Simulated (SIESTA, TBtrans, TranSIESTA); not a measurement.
# Transport through 7 atomic layers of Si(001), Si-terminated, between Al(100) leads (relaxed at zero bias, lead layers held)

Aim: how much does the transmission of 7 atomic layers of Si(001), Si-terminated, between Al(100) leads (relaxed at zero bias, lead layers held) hang on the level of theory, and what does each level cost? The current runs along the third cell vector; the first and last atoms are layers of the leads.

Calculated with SIESTA 5.4.2, TranSIESTA 5.4.2 and TBtrans 5.4.2; PBE, numerical atomic orbitals (DZP), PseudoDojo norm-conserving files converted to PSML; other levels are named step by step, in the first sound run; inputs show where later runs differ.

## 1. The starting structure

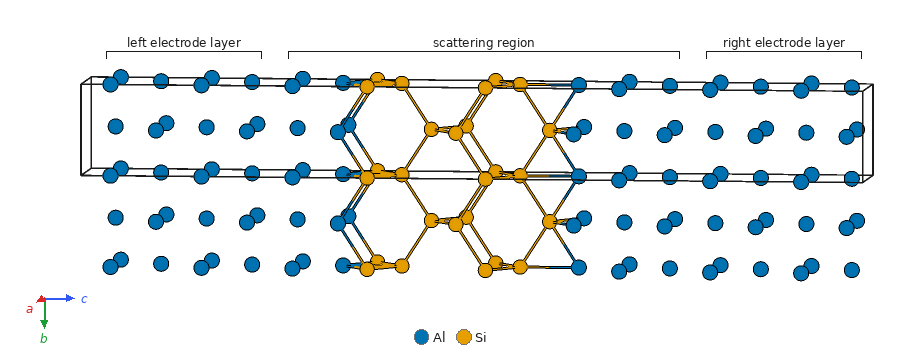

Start, viewed from the side, with the c axis across the page; aluminium blue, silicon orange. 1×2×1 cells are drawn. Some periodic images of atoms are drawn too.

The cell holds 33 atoms: 26 Al and 7 Si. Its edges and angles: a = 4.040 Å, b = 4.040 Å, c = 34.708 Å, α = 90.0°, β = 90.0°, γ = 90.0°. Regions: left electrode layer, 8 atoms (8 Al); scattering region, 17 atoms (10 Al and 7 Si); right electrode layer, 8 atoms (8 Al). The structure's axis is c.

## 2. Relaxation with the leads held

The cell was put together by a script, and a conductance hangs on how the channel binds, so the channel relaxes first, in a cell of fixed length. The input lists the atoms that are held; the electrode layers are among them, since they must match the electrode run.

Contents of RELAX.fdf:

```
SystemLabel RELAX
NumberOfAtoms 33
NumberOfSpecies 2
%block ChemicalSpeciesLabel
  1 13 Al
  2 14 Si
%endblock ChemicalSpeciesLabel
LatticeConstant 1.0 Ang
%block LatticeVectors
  4.040000 0.000000 0.000000
  0.000000 4.040000 0.000000
  0.000000 0.000000 34.708367
%endblock LatticeVectors
AtomicCoordinatesFormat Ang
%block AtomicCoordinatesAndAtomicSpecies
  0.000000 0.000000 1.010000 1
  2.020000 2.020000 1.010000 1
  2.020000 0.000000 3.030000 1
  0.000000 2.020000 3.030000 1
  0.000000 0.000000 5.050000 1
  2.020000 2.020000 5.050000 1
  2.020000 0.000000 7.070000 1
  0.000000 2.020000 7.070000 1
  0.000000 0.000000 9.090000 1
  2.020000 2.020000 9.090000 1
  2.020000 0.000000 11.110000 1
  0.000000 2.020000 11.110000 1
  0.000000 0.000000 12.405994 2
  2.020000 0.000000 13.718724 2
  2.020000 2.020000 15.031454 2
  0.000000 2.020000 16.344183 2
  0.000000 0.000000 17.656913 2
  2.020000 0.000000 18.969643 2
  2.020000 2.020000 20.282373 2
  2.020000 0.000000 21.578367 1
  0.000000 2.020000 21.578367 1
  0.000000 0.000000 23.598367 1
  2.020000 2.020000 23.598367 1
  2.020000 0.000000 25.618367 1
  0.000000 2.020000 25.618367 1
  0.000000 0.000000 27.638367 1
  2.020000 2.020000 27.638367 1
  2.020000 0.000000 29.658367 1
  0.000000 2.020000 29.658367 1
  0.000000 0.000000 31.678367 1
  2.020000 2.020000 31.678367 1
  2.020000 0.000000 33.698367 1
  0.000000 2.020000 33.698367 1
%endblock AtomicCoordinatesAndAtomicSpecies
XC.Functional GGA
XC.Authors PBE
PAO.BasisSize DZP
PAO.EnergyShift 0.01 Ry
PAO.SplitNorm 0.15
Mesh.Cutoff 250 Ry
ElectronicTemperature 800 K
Spin non-polarized
MaxSCFIterations 70
SCF.MustConverge true
SCF.DM.Tolerance 0.001
SCF.H.Tolerance 0.01 eV
SCF.Mixer.Method Pulay
SCF.Mixer.Weight 0.05
SCF.Mixer.History 10
WriteMullikenPop 1
%block kgrid.MonkhorstPack
  4 0 0 0.0
  0 4 0 0.0
  0 0 1 0.0
%endblock kgrid.MonkhorstPack
Diag.ParallelOverK true
MD.TypeOfRun Broyden
MD.Steps 16
MD.MaxForceTol 0.08 eV/Ang
MD.MaxDispl 0.15 Ang
Geometry.Must.Converge false
WriteForces true
WriteMDXmol true
%block Geometry.Constraints
  atom [1 -- 8]
  atom [26 -- 33]
%endblock Geometry.Constraints
```

Run with:

```sh
$ OMP_NUM_THREADS=1 mpirun -n 4 siesta RELAX.fdf > relax.out
```

Log:

```text
[set-up: chosen lines alone; mixer, timer, moment and ruler lines and repeats of a warning are left out throughout]
                           *  WELCOME TO SIESTA  *
reinit: Reading from file RELAX.fdf
reinit: System Label: RELAX
%block PAO.Basis                 # Define Basis set
# WARNING: This information might be incomplete!
Al                    2                    # Species label, number of l-shells
 n=3   0   2                         # n, l, Nzeta
   6.130      4.449
   1.000      1.000
 n=3   1   2 P   1                   # n, l, Nzeta, Polarization, NzetaPol
   7.969      5.883
   1.000      1.000
Si                    2                    # Species label, number of l-shells
 n=3   0   2                         # n, l, Nzeta
   5.392      3.847
   1.000      1.000
 n=3   1   2 P   1                   # n, l, Nzeta, Polarization, NzetaPol
   6.844      4.952
   1.000      1.000
%endblock PAO.Basis
siesta: System type = bulk
initatomlists: Number of atoms, orbitals, and projectors:     33   429   594
redata: Spin configuration                          = none
redata: Mesh Cutoff                                 =   250.0000 Ry
redata: Max. number of SCF Iter                     =       70
Total number of electrons:   106.000000
siesta: k-grid: Number of k-points = 11
  [ 1 -- 8 ]
  [ 26 -- 33 ]
                        Begin Broyden opt. move =      0
Attempting to read DM from file... Failed...
InitMesh: MESH = 40 x 40 x 360 = 576000
InitMesh: Mesh cutoff (required, used) =   250.000   270.931 Ry
[...]
iscf     Eharris(eV)        E_KS(eV)     FreeEng(eV)     dDmax    Ef(eV) dHmax(eV)
   scf:    1    -2337.195845    -2433.154264    -2433.327386  1.734069 -4.667049 17.837032
   scf:    2    -2136.391635    -2351.773295    -2351.951522  0.039978 -4.555863 59.937452
   scf:    3    -2433.526716    -2439.262378    -2439.439908  0.026175 -4.623399  3.115089
   scf:    4    -2439.588961    -2439.508042    -2439.686082  0.004017 -4.620216  0.958315
   scf:    5    -2439.602624    -2439.573592    -2439.752324  0.004942 -4.614487  0.766458
   scf:    6    -2439.629914    -2439.610872    -2439.789249  0.004868 -4.615590  0.460687
   scf:    7    -2439.620054    -2439.616110    -2439.794512  0.000833 -4.615296  0.349587
   scf:    8    -2439.463245    -2439.586544    -2439.765441  0.011440 -4.610382  1.847683
   scf:    9    -2439.608454    -2439.646431    -2439.824491  0.002375 -4.616828  0.478654
   scf:   10    -2439.654763    -2439.654261    -2439.832454  0.004630 -4.615954  0.129695
   scf:   11    -2439.651394    -2439.655045    -2439.832863  0.006500 -4.618834  0.310879
   scf:   12    -2439.655897    -2439.657006    -2439.834912  0.000479 -4.617713  0.116932
[... 138 or more further cycles, with the geometry moves between them ...]
   scf:   12    -2440.691991    -2440.695726    -2440.870344  0.000148 -4.656757  0.295549
   scf:   13    -2440.698049    -2440.698040    -2440.872676  0.000229 -4.656344  0.006990
SCF Convergence by DM+H criterion
max |DM_out - DM_in|         :     0.0002285222
max |H_out - H_in|      (eV) :     0.0069898811
SCF cycle converged after 13 iterations
[...]
siesta: E_KS(eV) =            -2440.6980
[...]
Max    0.129279    constrained
[...]
Begin Broyden opt. move =     10
[...]
InitMesh: MESH = 40 x 40 x 360 = 576000
InitMesh: Mesh cutoff (required, used) =   250.000   270.931 Ry
[...]
iscf     Eharris(eV)        E_KS(eV)     FreeEng(eV)     dDmax    Ef(eV) dHmax(eV)
   scf:    1    -2432.527417    -2437.988528    -2438.162561  0.011290 -4.664310  9.782598
   scf:    2   107474.170055    34101.317735    34101.151413  1.328340 -5.747396**********
   scf:    3    -2693.100456    -2440.632197    -2440.807090  1.320958 -4.656965  1.110413
   scf:    4    -2440.694633    -2440.681026    -2440.855741  0.000970 -4.655957  0.838764
   scf:    5    -2440.646375    -2440.681107    -2440.855721  0.000977 -4.656236  0.838308
   scf:    6    -2440.697046    -2440.698642    -2440.873158  0.000816 -4.655651  0.148524
   scf:    7    -2440.699443    -2440.699152    -2440.873650  0.000110 -4.655898  0.094687
   scf:    8    -2440.699685    -2440.699512    -2440.873961  0.000179 -4.656196  0.059870
   scf:    9    -2440.699630    -2440.699594    -2440.874039  0.000124 -4.656401  0.016617
   scf:   10    -2440.699657    -2440.699631    -2440.874069  0.000125 -4.656491  0.008459
SCF Convergence by DM+H criterion
max |DM_out - DM_in|         :     0.0001250677
max |H_out - H_in|      (eV) :     0.0084589079
SCF cycle converged after 10 iterations
[...]
siesta: E_KS(eV) =            -2440.6996
[...]
Max    0.059545    constrained
[...]
outcoor: Relaxed atomic coordinates (Ang):
[...]
siesta: Final energy (eV):
siesta:  Band Struct. =    -984.652701
siesta:       Kinetic =     893.915669
siesta:       Hartree =      89.338305
siesta:         Edftu =       0.000000
siesta:       Eso     =       0.000000
siesta:    Ext. field =       0.000000
siesta:         Exch. =    -912.786866
siesta:         Corr. =    -148.523914
siesta:     Bulk bias =       0.000000
siesta:   Exch.-corr. =   -1061.310781
siesta:  Ion-electron =    -981.148510
siesta:       Ion-ion =   -1381.494315
siesta:       Ekinion =       0.000000
siesta: D3 dispersion =       0.000000
siesta:         Total =   -2440.699631
siesta:         Fermi =      -4.656491
[...]
WARNING: BASIS_ENTHALPY and BASIS_HARRIS_ENTHALPY files are deprecated. They will be removed in future releases.
[...]
Job completed
Job completed
```

Run time: 13 min. Hardware: 4 MPI ranks of Arm Neoverse V2, shared host; peak memory 1.7 GiB.

The steps of the relaxation:

| step | energy less that of the first step (eV) |
| --- | --- |
| 1 | 0.0000 |
| 2 | -0.4220 |
| 3 | -0.9107 |
| 4 | -0.9097 |
| 5 | -1.0119 |
| 6 | -1.0158 |
| 7 | -1.0206 |
| 8 | -1.0129 |
| 9 | -1.0336 |
| 10 | -1.0402 |

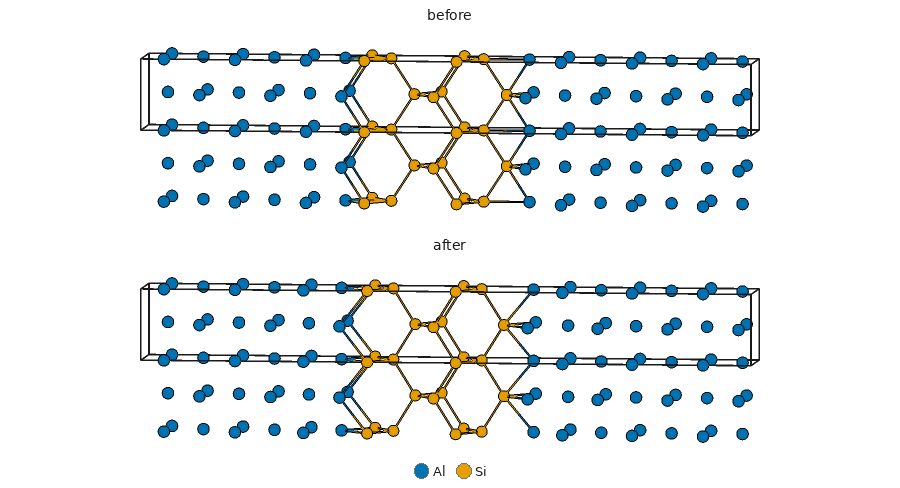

Before and after, at one scale.

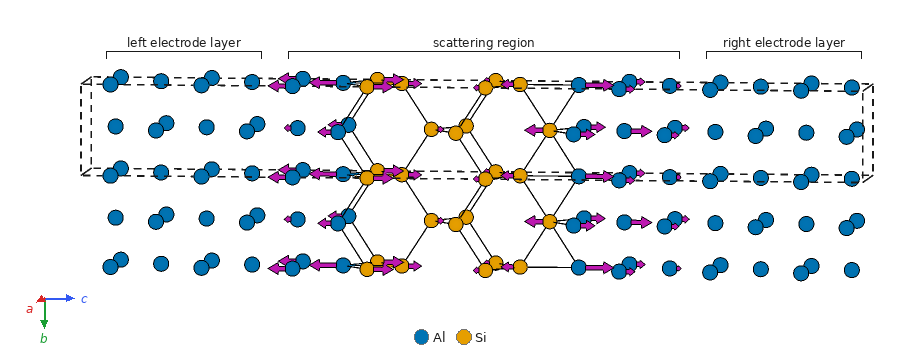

Displacements in the relaxation, exaggerated; the longest in the cell stands for 0.23 Å. 1×2×1 cells are drawn. Some periodic images of atoms are drawn too.

The atoms that moved most (Å):

| atom | dx | dy | dz | length |
| --- | --- | --- | --- | --- |
| Al20 | 0.000 | 0.000 | 0.232 | 0.232 |
| Al11 | 0.000 | 0.000 | -0.224 | 0.224 |
| Al23 | 0.000 | 0.000 | 0.173 | 0.173 |
| Si13 | 0.000 | 0.000 | 0.164 | 0.164 |
| Si19 | 0.000 | 0.000 | -0.156 | 0.156 |
| Al9 | 0.000 | 0.000 | -0.148 | 0.148 |
| Al21 | 0.000 | 0.000 | 0.122 | 0.122 |
| Al12 | 0.000 | 0.000 | -0.114 | 0.114 |

The relaxed structure:

```xyz
33
Lattice="4.0400 0.0000 0.0000 0.0000 4.0400 0.0000 0.0000 0.0000 34.7084" Properties=species:S:1:pos:R:3 pbc="T T T"
Al    0.0000    0.0000    1.0100
Al    2.0200    2.0200    1.0100
Al    2.0200    0.0000    3.0300
Al    0.0000    2.0200    3.0300
Al    0.0000    0.0000    5.0500
Al    2.0200    2.0200    5.0500
Al    2.0200    0.0000    7.0700
Al    0.0000    2.0200    7.0700
Al    0.0000    0.0000    8.9416
Al    2.0200    2.0200    9.0313
Al    2.0200    0.0000   10.8865
Al    0.0000    2.0200   10.9963
Si    0.0000    0.0000   12.5696
Si    2.0200    0.0000   13.8315
Si    2.0200    2.0200   15.0847
Si    0.0000    2.0200   16.3456
Si    0.0000    0.0000   17.6069
Si    2.0200    0.0000   18.8617
Si    2.0200    2.0200   20.1266
Al    2.0200    0.0000   21.8103
Al    0.0000    2.0200   21.7008
Al    0.0000    0.0000   23.6753
Al    2.0200    2.0200   23.7710
Al    2.0200    0.0000   25.6599
Al    0.0000    2.0200   25.6836
Al    0.0000    0.0000   27.6384
Al    2.0200    2.0200   27.6384
Al    2.0200    0.0000   29.6584
Al    0.0000    2.0200   29.6584
Al    0.0000    0.0000   31.6784
Al    2.0200    2.0200   31.6784
Al    2.0200    0.0000   33.6984
Al    0.0000    2.0200   33.6984
```

This step gave:

```
free energy                            : -2440.8741 eV
Fermi energy                           : -4.656 eV
orbitals                               : 429
largest force component on a free atom : 0.05955 eV/Å
geometry steps                         : 11
```

The path lists 10 of the run's 11 geometries; the energy of the last one is missing from the table. From the first geometry to the last the energy changes by -1.04 eV.

## 3. The electrode

This step: PBE, numerical atomic orbitals (DZP), PseudoDojo norm-conserving files converted to PSML; periodic bulk run (SIESTA 5.4.2).

System of this step: principal layer of the lead. Symmetry: Fm-3m, No. 225, cubic system. Conventional cell: a = 4.040 Å, b = 4.040 Å, c = 4.040 Å, α = 90.00°, β = 90.00°, γ = 90.00°. Al has 12 Al at 2.86 Å nearest.

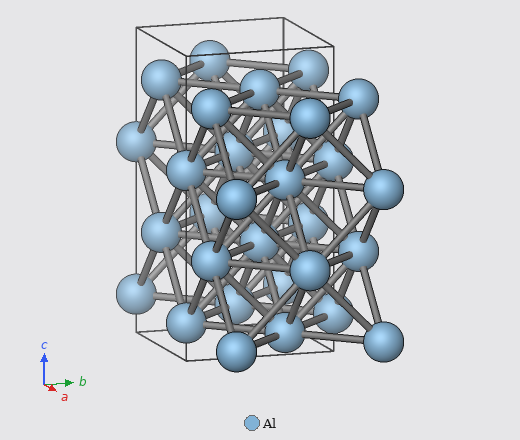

The cell of this step (aluminium light blue). 2×1×1 cells are drawn. Some periodic images of atoms are drawn too.

First the electrode alone: a periodic run of one principal layer, saved for the self-energies. Its Fermi level is the reference for all that follows.

Contents of ELEC.fdf:

```
SystemLabel ELEC
NumberOfAtoms 8
NumberOfSpecies 2
%block ChemicalSpeciesLabel
  1 13 Al
  2 14 Si
%endblock ChemicalSpeciesLabel
LatticeConstant 1.0 Ang
%block LatticeVectors
  4.040000 0.000000 0.000000
  0.000000 4.040000 0.000000
  0.000000 0.000000 8.080000
%endblock LatticeVectors
AtomicCoordinatesFormat Ang
%block AtomicCoordinatesAndAtomicSpecies
  0.000000 0.000000 1.010000 1
  2.020000 2.020000 1.010000 1
  2.020000 0.000000 3.030000 1
  0.000000 2.020000 3.030000 1
  0.000000 0.000000 5.050000 1
  2.020000 2.020000 5.050000 1
  2.020000 0.000000 7.070000 1
  0.000000 2.020000 7.070000 1
%endblock AtomicCoordinatesAndAtomicSpecies
XC.Functional GGA
XC.Authors PBE
PAO.BasisSize DZP
PAO.EnergyShift 0.01 Ry
PAO.SplitNorm 0.15
Mesh.Cutoff 250 Ry
ElectronicTemperature 300 K
Spin non-polarized
MaxSCFIterations 200
SCF.MustConverge true
SCF.DM.Tolerance 0.0001
SCF.H.Tolerance 0.001 eV
SCF.Mixer.Method Pulay
SCF.Mixer.Weight 0.05
SCF.Mixer.History 10
WriteMullikenPop 1
%block kgrid.MonkhorstPack
  6 0 0 0.0
  0 6 0 0.0
  0 0 12 0.0
%endblock kgrid.MonkhorstPack
Diag.ParallelOverK true
TS.HS.Save true
TS.DE.Save true
```

Run with:

```sh
$ OMP_NUM_THREADS=1 mpirun -n 4 siesta ELEC.fdf > dzp.lead.out
```

Log:

```text
[set-up: chosen lines alone; mixer, timer, moment and ruler lines and repeats of a warning are left out throughout]
                           *  WELCOME TO SIESTA  *
reinit: Reading from file ELEC.fdf
reinit: System Label: ELEC
%block PAO.Basis                 # Define Basis set
# WARNING: This information might be incomplete!
Al                    2                    # Species label, number of l-shells
 n=3   0   2                         # n, l, Nzeta
   6.130      4.449
   1.000      1.000
 n=3   1   2 P   1                   # n, l, Nzeta, Polarization, NzetaPol
   7.969      5.883
   1.000      1.000
Si                    2                    # Species label, number of l-shells
 n=3   0   2                         # n, l, Nzeta
   5.392      3.847
   1.000      1.000
 n=3   1   2 P   1                   # n, l, Nzeta, Polarization, NzetaPol
   6.844      4.952
   1.000      1.000
%endblock PAO.Basis
siesta: System type = bulk
initatomlists: Number of atoms, orbitals, and projectors:      8   104   144
redata: Spin configuration                          = none
redata: Mesh Cutoff                                 =   250.0000 Ry
redata: Max. number of SCF Iter                     =      200
Total number of electrons:    24.000000
siesta: k-grid: Number of k-points = 240
Attempting to read DM from file... Failed...
InitMesh: MESH = 40 x 40 x 80 = 128000
InitMesh: Mesh cutoff (required, used) =   250.000   270.931 Ry
[...]
iscf     Eharris(eV)        E_KS(eV)     FreeEng(eV)     dDmax    Ef(eV) dHmax(eV)
   scf:    1     -481.147453     -503.927967     -503.934784  1.649032 -4.636095  0.067310
   scf:    2     -503.929776     -503.928872     -503.935675  0.001825 -4.638046  0.063763
   scf:    3     -503.944680     -503.936961     -503.943513  0.031350 -4.674438  0.000718
   scf:    4     -503.936961     -503.936961     -503.943513  0.000088 -4.674454  0.000393
SCF Convergence by DM+H criterion
max |DM_out - DM_in|         :     0.0000877021
max |H_out - H_in|      (eV) :     0.0003925627
SCF cycle converged after 4 iterations
[...]
siesta: E_KS(eV) =             -503.9370
[...]
Max    0.000000    constrained
[...]
siesta: Final energy (eV):
siesta:  Band Struct. =    -218.886643
siesta:       Kinetic =     184.733382
siesta:       Hartree =       0.758934
siesta:         Edftu =       0.000000
siesta:       Eso     =       0.000000
siesta:    Ext. field =       0.000000
siesta:         Exch. =    -201.165648
siesta:         Corr. =     -34.619771
siesta:     Bulk bias =       0.000000
siesta:   Exch.-corr. =    -235.785420
siesta:  Ion-electron =    -168.999287
siesta:       Ion-ion =    -284.644571
siesta:       Ekinion =       0.000000
siesta: D3 dispersion =       0.000000
siesta:         Total =    -503.936961
siesta:         Fermi =      -4.674454
[...]
WARNING: BASIS_ENTHALPY and BASIS_HARRIS_ENTHALPY files are deprecated. They will be removed in future releases.
[...]
Mulliken Atomic Populations:
Atom #   charge [q] valence [e]  Species
     1     0.000000    3.000000  Al
     2     0.000000    3.000000  Al
     3     0.000000    3.000000  Al
     4    -0.000000    3.000000  Al
     5     0.000000    3.000000  Al
     6    -0.000000    3.000000  Al
     7    -0.000000    3.000000  Al
     8    -0.000000    3.000000  Al
--------------------
 Total     0.000000
[...]
Job completed
Job completed
```

The job ended after 12 s (4 MPI ranks; peak memory 0.86 GiB).

This step gave:

| Item | Value |
| --- | --- |
| free energy | -503.9435 eV |
| Fermi energy | -4.674 eV |
| orbitals | 104 |
| largest coupling past the next principal layer | 0 eV |

SIESTA lists orbital radii in bohr. The longest on the lead's atoms, 7.97 bohr, is 4.22 Å, so two such orbitals overlap up to 8.43 Å; the nearest atoms of layers two apart are 10.30 Å apart. The projectors of the pseudopotentials let the Hamiltonian reach a little farther than the overlap.

The open system couples each principal layer to its neighbours alone. The stored Hamiltonian has no element past the next layer.

(Continued in part 2 of 4.)

[Logs are printed without paths, hosts, clocks, repeated set-up lines and the standing remarks that a program may print on its own settings, such as how far it seeks lower states.]

[Hosts, paths, dates, database ids (printed as entryN), source tags and the programs' standing remarks are cut or masked in the printed files.]

[The hand estimate by Mott's formula is printed only where it lies within 25 % of the full integral.]
